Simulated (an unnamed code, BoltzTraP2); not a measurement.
## ScAgTe2 (invented, alpha-NaFeO2 type): deformation potentials from strained cells

Aim: how do the band edges of ScAgTe2 (invented, alpha-NaFeO2 type) move and split under small strains? The cell was relaxed beforehand at this level; its volume lies 18.9 % under that of the starting entry.

Main program and level: unnamed code; DFT PBEsol, scalar-relativistic, plane waves, PAW.

## (1) The structure

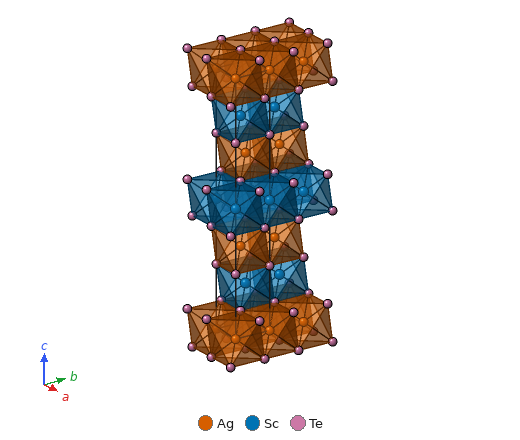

Start, viewed slightly off an axis; silver orange, scandium blue, tellurium pink. 1×2×1 cells are drawn. This picture shows the conventional cell, with its axes. Some periodic images of atoms are drawn too.

Structure file:

```cif
data_structure
_symmetry_space_group_name_H-M 'P 1'
_symmetry_Int_Tables_number 1
_cell_length_a 7.2538
_cell_length_b 7.2538
_cell_length_c 7.2538
_cell_angle_alpha 33.240
_cell_angle_beta 33.240
_cell_angle_gamma 33.240
_cell_volume 102.10
loop_
_atom_site_label
_atom_site_type_symbol
_atom_site_fract_x
_atom_site_fract_y
_atom_site_fract_z
_atom_site_occupancy
Ag1 Ag 0.00000 0.00000 0.00000 1
Sc2 Sc 0.50000 0.50000 0.50000 1
Te3 Te 0.24848 0.24848 0.24848 1
Te4 Te 0.75152 0.75152 0.75152 1
```

## (2) Tighter thresholds

The runs that follow take small differences, which need a base closer to rest than an ordinary relaxation gives.

Contents of input.yaml:

```yaml
crystal:
  lattice:
    - [2.0747495008, 1.1978571828, 6.8468103765]
    - [-2.0747495008, 1.1978571828, 6.8468103765]
    - [0.0, -2.3957143656, 6.8468103765]
  atoms:
    - { symbol: Ag, position: [1.0, 0.0, 0.0] }
    - { symbol: Sc, position: [0.5, 0.5, 0.5] }
    - { symbol: Te, position: [0.248478799, 0.248478799, 0.248478799] }
    - { symbol: Te, position: [0.751521201, 0.751521201, 0.751521201] }
kpoints:
  mp_grid: { grid: [12, 12, 12] }
hamiltonian:
  xc: pbesol
scf:
  occupations: { method: gaussian, width: 0.01 }
output:
  forces: true
  stress: true
  eigenvalues: true
relax:
  adjacent_minimum: "off"
  f_tol: 0.001
  max_steps: 60
  cell: { stress_tol: 0.01 }
```

Started as:

```console
dft run input.yaml --threads 2 --pin off --max-ram 5120MiB --backend cpu --events-out ev --progress --plain --runs-dir out
```

Numbers of over 12 decimals in the logs are rounded to 6 here.

The log of the run:

```text
[...]
cell:  # Å, volume = 102.0964 Å³
    - [2.074750, 1.197857, 6.8468103765]
    - [-2.074750, 1.197857, 6.8468103765]
    - [0.0, -2.395714, 6.8468103765]
  atoms:
    - { symbol: Ag, position: [1.0, 0.0, -5.551115123125783e-17] }
    - { symbol: Sc, position: [0.5, 0.5, 0.500000] }
    - { symbol: Te, position: [0.248478799, 0.248478799, 0.248479] }
    - { symbol: Te, position: [0.751521201, 0.751521201, 0.751521] }
[key lines of the parts left out:]
SCF converged after 10 iterations
Free energy (F): -23439.442679 eV
Fermi energy:    11.313582 eV
P = ⅓ Tr σ = 0.0047 GPa (0.047 kbar)
```

It took 36 s on 2 threads of Arm Neoverse V2, shared host; peak memory 0.79 GiB.

Little changed from the start: no atom moved by 0.005 Å and no cell edge by 0.1 %.

Numbers from this step:

| Item | Value |
| --- | --- |
| free energy | -23439.4427 eV |
| pressure | 0.004707 GPa |
| energy per atom | -5859.8607 eV |
| volume per atom | 25.52 Å³ |
| VBM k | -0.5, -0.5, -0.5 |
| CBM k | 0, -0.5, -0.5 |
| gap on the ground-state mesh | 0.1082 eV |
| direct gap on the ground-state mesh | 0.7197 eV |

## (3) Effective masses

The curvature is taken from levels at small steps around each extremum, in 13 directions and at two step lengths.

input.yaml, the sections that differ from step 2:

```yaml
scf:
  occupations: { method: gaussian, width: 0.01 }
  n_extra_bands: 10
output:
  eigenvalues: true
  eigenstates:
    kpoints:
      - [0.0, -0.5, -0.5]
      - [0.002641653, -0.502641653, -0.5]
      - [0.001525159, -0.498474841, -0.503050318]
      - [0.00871763, -0.49128237, -0.49128237]
      - [0.002946381, -0.50078948, -0.502156901]
      - [0.00078948, -0.502946381, -0.497843099]
      - [0.008032226, -0.495703636, -0.493835705]
      - [-0.004296364, -0.508032226, -0.506164295]
      [... 204 more points cut here ...]
checkpoint:
  read: start.run
  write: ck
  compress: false
  write_wavefunctions: false
  write_every: 100000
# crystal, kpoints, hamiltonian: as in step 2
# relax: removed
```

The log of the run:

```text
Warning: checkpoint.read: basis.xc_grid differs: saved 2, current 1 (points along each axis for each point of the dense box; where the key is left out runs that use forces, runs that use the stress, dielectric runs by a finite field, finite-displacement phonons, runs of phonons.displacement_patterns under a GGA or a meta-GGA, phonons by method: dfpt, dielectric runs by the response, runs on support functions, runs on [...]
[...]
--- Band table (eV; the first three rows and the last of 189) ---
  k-point 0: bands = [... 27 lower, 9.5042, 10.5202, 10.6246, 10.6246, 12.0230, 12.0230, 12.0667, 13.6159, ... 6 higher]
  k-point 1: bands = [... 27 lower, 9.4844, 10.1688, 10.5017, 10.7065, 12.0380, 12.1032, 12.1686, 13.5783, ... 6 higher]
  k-point 2: bands = [... 27 lower, 9.3548, 9.3948, 10.2962, 10.7341, 11.9354, 12.2052, 12.4510, 13.2090, ... 6 higher]
  k-point 188: bands = [... 27 lower, 9.0612, 9.0612, 11.2596, 11.2596, 11.9793, 11.9793, 12.2200, 13.7994, ... 6 higher]
[key lines of the parts left out:]
SCF converged after 6 iterations
Free energy (F): -23439.442681 eV
Fermi energy:    11.313582 eV
```

The job ended after 26 s (2 threads; peak memory 0.77 GiB; 52 s of CPU time).

This step gave:

| Quantity | Value |
| --- | --- |
| gap | 0.1082 eV |
| least direct gap at the extrema | 0.7197 eV |

Principal masses from central differences at 0.008 and 0.03 1/Å; none where several bands meet, where no mass tensor could be fitted or where the gap at the point is too small for a parabola. Band extrema:

```
      band       point    k1      k2       k3  valleys in the zone  degeneracy  E - E_VBM (eV)  direct gap there (eV)  m1 (m_e)  m2 (m_e)  m3 (m_e)  DOS mass of one valley (m_e)  conductivity mass (m_e)  non-parabolicity (1/eV)
conduction           F     0    -0.5     -0.5                    3           1          0.1082                  1.294     0.306      1.12       1.3                         0.765                    0.609                        -
conduction           T  -0.5    -0.5     -0.5                    1           2          0.7197                 0.7197         -         -         -                             -                        -                        -
   valence           T  -0.5    -0.5     -0.5                    1           2               0                 0.7197         -         -         -                             -                        -                        -
   valence  Γ-S_0 0.26     0  0.0894  -0.0894                    6           1         -0.3435                  1.108     0.187     0.381     0.937                         0.405                    0.332                        -
```

The refined gap is 0.108 eV, within a few meV of the value on the ground-state mesh. Spin–orbit coupling is left out, and with these heavy atoms it can move the edges and change the masses.

## (4) Strained cell: uniform, +0.5 %

Uniform scaling of the cell gives the volume potentials and the stiffness against it.

The cell differs from the one that the last finished run ended in (a 7.254 → 7.290 Å, b 7.254 → 7.290 Å, c 7.254 → 7.290 Å).

Contents of input.yaml:

```yaml
crystal:
  lattice:
    - [2.0851232483, 1.2038464687, 6.8810444284]
    - [-2.0851232483, 1.2038464687, 6.8810444284]
    - [0.0, -2.4076929374, 6.8810444284]
  atoms:
    - { symbol: Ag, position: [1.0, 0.0, 0.0] }
    - { symbol: Sc, position: [0.5, 0.5, 0.5] }
    - { symbol: Te, position: [0.248478799, 0.248478799, 0.248478799] }
    - { symbol: Te, position: [0.751521201, 0.751521201, 0.751521201] }
kpoints:
  mp_grid: { grid: [9, 9, 9] }
hamiltonian:
  xc: pbesol
scf:
  occupations: { method: gaussian, width: 0.01 }
  n_extra_bands: 8
output:
  forces: true
  stress: true
  eigenvalues: true
  eigenstates:
    kpoints:
      - [0.0, 0.5, 0.5]
      - [0.5, 0.0, 0.5]
      - [0.5, 0.5, 0.0]
      - [0.5, 0.5, 0.5]
      - [0.5, 0.5, 0.5]
  write_potential: true
  volumetric_format: npy
relax:
  adjacent_minimum: "off"
  f_tol: 0.002
  max_steps: 30
```

The log of the run:

```text
[...]
--- Relaxed structure (3 steps of the walk, 2 accepted, 0 SCFs on fresh bases) ---
  F+E_penalty+E_count = -23439.43737658 eV   max|allowed force component| = 1.497e-4 eV/Å
  atoms:
    - { symbol: Ag, position: [1.0, -5.551115123125783e-17, 0.0] }
    - { symbol: Sc, position: [0.5, 0.5, 0.5] }
    - { symbol: Te, position: [0.248233, 0.248233, 0.248233] }
    - { symbol: Te, position: [0.751767, 0.751767, 0.751767] }
[key lines of the parts left out:]
SCF converged after 6 iterations
Free energy (F): -23439.437377 eV
Fermi energy:    11.075638 eV
P = ⅓ Tr σ = -0.8843 GPa (-8.843 kbar)
```

The job ended after 23 s (2 threads; peak memory 0.57 GiB).

Relaxation path:

```
step  energy less that of the first step (eV)  largest force component (eV/Å)
   1                                   0.0000                          0.0362
   2                                   0.0001                          0.0457
   3                                  -0.0002                          0.0001
```

Relaxation step 2 was tried and not accepted.

Forces are held to the 12 operations that the run works with; a distortion that breaks them can't arise in this run.

Final coordinates:

```
Ag Sc Te
1.0
     2.08512    1.20385    6.88104
    -2.08512    1.20385    6.88104
     0.00000   -2.40769    6.88104
Ag Sc Te
1 1 2
Direct
  0.00000 0.00000 0.00000
  0.50000 0.50000 0.50000
  0.24823 0.24823 0.24823
  0.75177 0.75177 0.75177
```

From the run's Fermi level; bands 1 to 31 are filled. Levels at the listed points:

```
 k1   k2   k3  band 29 (eV)  band 30 (eV)  band 31 (eV)  band 32 (eV)  band 33 (eV)  band 34 (eV)
  0  0.5  0.5        -2.351        -1.597        -1.244        0.0658        0.8818         1.404
0.5    0  0.5        -2.351        -1.597        -1.244        0.0658        0.8818         1.404
0.5  0.5    0        -2.351        -1.597        -1.244        0.0658        0.8818         1.404
0.5  0.5  0.5        -2.236        -0.084        -0.084         0.659         0.659        0.8969
0.5  0.5  0.5        -2.236        -0.084        -0.084         0.659         0.659        0.8969
```

The pressure is -0.88 GPa.

## (5) Strained cell: uniform, -0.5 %

The opposite sign, so that central differences cancel the even orders.

The cell differs from the one that the last finished run ended in (a 7.290 → 7.218 Å, b 7.290 → 7.218 Å, c 7.290 → 7.218 Å).

input.yaml, as its differences from that of step 4:

```diff
@@ -2,5 +2,5 @@
   lattice:
-    - [2.0851232483, 1.2038464687, 6.8810444284]
-    - [-2.0851232483, 1.2038464687, 6.8810444284]
-    - [0.0, -2.4076929374, 6.8810444284]
+    - [2.0643757533, 1.1918678969, 6.8125763246]
+    - [-2.0643757533, 1.1918678969, 6.8125763246]
+    - [0.0, -2.3837357938, 6.8125763246]
   atoms:
```

The log of the run:

```text
[...]
Crystal: 4 atoms, lattice volume = 100.573 Å³
Basis set: ecut = 420 eV, 1925 PW (Γ), FFT grids on a1−a2, a2, −a2+a3, exchange–correlation on 60×100×60 points (8 copies of the dense FFT grid, shifted against one another)
Bands: 39, of which v1, the nominal top of the filled ones, is band 31 counted from 1 (30 counted from 0)
Symmetry: 12 space group operations
[...]
--- Relaxed structure (3 steps of the walk, 2 accepted, 0 SCFs on fresh bases) ---
  F+E_penalty+E_count = -23439.43696153 eV   max|allowed force component| = 1.359e-4 eV/Å
  atoms:
    - { symbol: Ag, position: [1.0, 5.551115123125783e-17, 0.0] }
    - { symbol: Sc, position: [0.5, 0.5, 0.5] }
    - { symbol: Te, position: [0.248688, 0.248688, 0.248688] }
    - { symbol: Te, position: [0.751312, 0.751312, 0.751312] }
[key lines of the parts left out:]
SCF converged after 6 iterations
Free energy (F): -23439.436962 eV
Fermi energy:    11.574011 eV
P = ⅓ Tr σ = 0.9829 GPa (9.829 kbar)
```

Run time: 23 s. Hardware: 2 threads; peak memory 0.56 GiB; 45 s of CPU time.

Hardly anything moved in the relaxation; the energy changed by under 0.2 meV an atom.

From the run's Fermi level; bands 1 to 31 are filled. Levels at the listed points:

```
 k1   k2   k3  band 29 (eV)  band 30 (eV)  band 31 (eV)  band 32 (eV)  band 33 (eV)  band 34 (eV)
  0  0.5  0.5        -2.427        -1.618        -1.254        0.0236        0.9144         1.444
0.5    0  0.5        -2.427        -1.618        -1.254        0.0236        0.9144         1.444
0.5  0.5    0        -2.427        -1.618        -1.254        0.0236        0.9144         1.444
0.5  0.5  0.5        -2.289       -0.0409       -0.0409        0.6523        0.6523         0.897
0.5  0.5  0.5        -2.289       -0.0409       -0.0409        0.6523        0.6523         0.897
```

The pressure is 0.98 GPa.

## (6) Strained cell: along x, +0.5 %

A stretch along x gives the potentials and stresses for that axis.

The cell differs from the one that the last finished run ended in (a 7.218 → 7.257 Å, b 7.218 → 7.257 Å, c 7.218 → 7.254 Å).

input.yaml, as its differences from that of step 5:

```diff
@@ -2,5 +2,5 @@
   lattice:
-    - [2.0643757533, 1.1918678969, 6.8125763246]
-    - [-2.0643757533, 1.1918678969, 6.8125763246]
-    - [0.0, -2.3837357938, 6.8125763246]
+    - [2.0851232483, 1.1978571828, 6.8468103765]
+    - [-2.0851232483, 1.1978571828, 6.8468103765]
+    - [0.0, -2.3957143656, 6.8468103765]
   atoms:
```

The log of the run:

```text
[...]
Crystal: 4 atoms, lattice volume = 102.607 Å³
Basis set: ecut = 420 eV, 1965 PW (Γ), FFT grids on a1−a2, a2, −a2+a3, exchange–correlation on 60×100×60 points (8 copies of the dense FFT grid, shifted against one another)
Bands: 39, of which v1, the nominal top of the filled ones, is band 31 counted from 1 (30 counted from 0)
Symmetry: 4 space group operations
[...]
--- Relaxed structure (3 steps of the walk, 2 accepted, 0 SCFs on fresh bases) ---
  F+E_penalty+E_count = -23439.44089564 eV   max|allowed force component| = 1.635e-3 eV/Å
  atoms:
    - { symbol: Ag, position: [1.0, -5.551115123125783e-17, 5.551115123125783e-17] }
    - { symbol: Sc, position: [0.5, 0.5, 0.5] }
    - { symbol: Te, position: [0.248248, 0.248248, 0.248742] }
    - { symbol: Te, position: [0.751752, 0.751752, 0.751258] }
[key lines of the parts left out:]
SCF converged after 6 iterations
Free energy (F): -23439.440896 eV
Fermi energy:    11.244772 eV
P = ⅓ Tr σ = -0.2969 GPa (-2.969 kbar)
```

The job ended after 53 s (2 threads; peak memory 0.82 GiB).

No atom moved by 0.005 Å in the relaxation.

From the run's Fermi level; bands 1 to 31 are filled. Levels at the listed points:

```
 k1   k2   k3  band 29 (eV)  band 30 (eV)  band 31 (eV)  band 32 (eV)  band 33 (eV)  band 34 (eV)
  0  0.5  0.5        -2.376        -1.602        -1.248        0.0491        0.8958         1.406
0.5    0  0.5        -2.376        -1.602        -1.248        0.0491        0.8958         1.406
0.5  0.5    0        -2.417        -1.621        -1.245        0.0632        0.8663          1.41
0.5  0.5  0.5        -2.256       -0.0931       -0.0665        0.6406        0.6578        0.8892
0.5  0.5  0.5        -2.256       -0.0931       -0.0665        0.6406        0.6578        0.8892
```

## (7) Strained cell: along x, -0.5 %

The opposite sign, so that central differences cancel the even orders.

The cell differs from the one that the last finished run ended in (γ 33.4 → 33.1°; other edges change by under 0.2 %).

input.yaml, as its differences from that of step 6:

```diff
@@ -2,4 +2,4 @@
   lattice:
-    - [2.0851232483, 1.1978571828, 6.8468103765]
-    - [-2.0851232483, 1.1978571828, 6.8468103765]
+    - [2.0643757533, 1.1978571828, 6.8468103765]
+    - [-2.0643757533, 1.1978571828, 6.8468103765]
     - [0.0, -2.3957143656, 6.8468103765]
```

The log of the run:

```text
[...]
Crystal: 4 atoms, lattice volume = 101.586 Å³
Basis set: ecut = 420 eV, 1937 PW (Γ), FFT grids on a1−a2, a2, −a2+a3, exchange–correlation on 60×100×60 points (8 copies of the dense FFT grid, shifted against one another)
Bands: 39, of which v1, the nominal top of the filled ones, is band 31 counted from 1 (30 counted from 0)
Symmetry: 4 space group operations
[...]
--- Relaxed structure (3 steps of the walk, 3 accepted, 0 SCFs on fresh bases) ---
  F+E_penalty+E_count = -23439.44078106 eV   max|allowed force component| = 9.037e-4 eV/Å
  atoms:
    - { symbol: Ag, position: [1.000000, -1.1102230246251565e-16, -5.551115123125783e-17] }
    - { symbol: Sc, position: [0.500000, 0.500000, 0.500000] }
    - { symbol: Te, position: [0.248717, 0.248717, 0.248155] }
    - { symbol: Te, position: [0.751283, 0.751283, 0.751845] }
[key lines of the parts left out:]
SCF converged after 6 iterations
Free energy (F): -23439.440781 eV
Fermi energy:    11.407475 eV
P = ⅓ Tr σ = 0.3307 GPa (3.307 kbar)
```

It took 52 s on 2 threads; peak memory 0.82 GiB; 1.7 min of CPU time.

No atom moved by 0.005 Å in the relaxation.

From the run's Fermi level; bands 1 to 31 are filled. Levels at the listed points:

```
 k1   k2   k3  band 29 (eV)  band 30 (eV)  band 31 (eV)  band 32 (eV)  band 33 (eV)  band 34 (eV)
  0  0.5  0.5        -2.406        -1.619        -1.256        0.0341        0.8926         1.434
0.5    0  0.5        -2.406        -1.619        -1.256        0.0341        0.8926         1.434
0.5  0.5    0        -2.366        -1.598        -1.259        0.0194        0.9232         1.431
0.5  0.5  0.5        -2.253       -0.0657       -0.0376        0.6469         0.665        0.8974
0.5  0.5  0.5        -2.253       -0.0657       -0.0376        0.6469         0.665        0.8974
```

## (8) Strained cell: along z, +0.5 %

A stretch along z gives the potentials and stresses for that axis.

The cell differs from the one that the last finished run ended in (a 7.251 → 7.286 Å, b 7.251 → 7.286 Å, c 7.254 → 7.286 Å).

input.yaml, as its differences from that of step 7:

```diff
@@ -2,5 +2,5 @@
   lattice:
-    - [2.0643757533, 1.1978571828, 6.8468103765]
-    - [-2.0643757533, 1.1978571828, 6.8468103765]
-    - [0.0, -2.3957143656, 6.8468103765]
+    - [2.0747495008, 1.1978571828, 6.8810444284]
+    - [-2.0747495008, 1.1978571828, 6.8810444284]
+    - [0.0, -2.3957143656, 6.8810444284]
   atoms:
```

The log of the run:

```text
[...]
Crystal: 4 atoms, lattice volume = 102.607 Å³
Basis set: ecut = 420 eV, 1967 PW (Γ), FFT grids on a1−a2, a2, −a2+a3, exchange–correlation on 60×100×60 points (8 copies of the dense FFT grid, shifted against one another)
Bands: 39, of which v1, the nominal top of the filled ones, is band 31 counted from 1 (30 counted from 0)
Symmetry: 12 space group operations
[...]
--- Relaxed structure (3 steps of the walk, 2 accepted, 0 SCFs on fresh bases) ---
  F+E_penalty+E_count = -23439.44099523 eV   max|allowed force component| = 3.946e-5 eV/Å
  atoms:
    - { symbol: Ag, position: [1.0, 0.0, 0.0] }
    - { symbol: Sc, position: [0.5, 0.5, 0.5] }
    - { symbol: Te, position: [0.248353, 0.248353, 0.248353] }
    - { symbol: Te, position: [0.751647, 0.751647, 0.751647] }
[key lines of the parts left out:]
SCF converged after 6 iterations
Free energy (F): -23439.440995 eV
Fermi energy:    11.238275 eV
P = ⅓ Tr σ = -0.2880 GPa (-2.880 kbar)
```

Elapsed: 23 s, on 2 threads; peak memory 0.57 GiB.

From the run's Fermi level; bands 1 to 31 are filled. Levels at the listed points:

```
 k1   k2   k3  band 29 (eV)  band 30 (eV)  band 31 (eV)  band 32 (eV)  band 33 (eV)  band 34 (eV)
  0  0.5  0.5        -2.356        -1.602        -1.256        0.0397        0.8963         1.428
0.5    0  0.5        -2.356        -1.602        -1.256        0.0397        0.8963         1.428
0.5  0.5    0        -2.356        -1.602        -1.256        0.0397        0.8963         1.428
0.5  0.5  0.5        -2.236       -0.0581       -0.0581        0.6639        0.6639         0.903
0.5  0.5  0.5        -2.236       -0.0581       -0.0581        0.6639        0.6639         0.903
```

[end of part 1 of 2]

[Launcher and loader lines and one remark on files are left out of these logs.]

[Logs are printed without paths, hosts, clocks, repeated set-up lines and the standing remarks that a program may print on its own settings, such as how far it seeks lower states.]

[Hosts, paths, dates, database ids (printed as entryN), source tags and the programs' standing remarks are cut or masked in the printed files.]
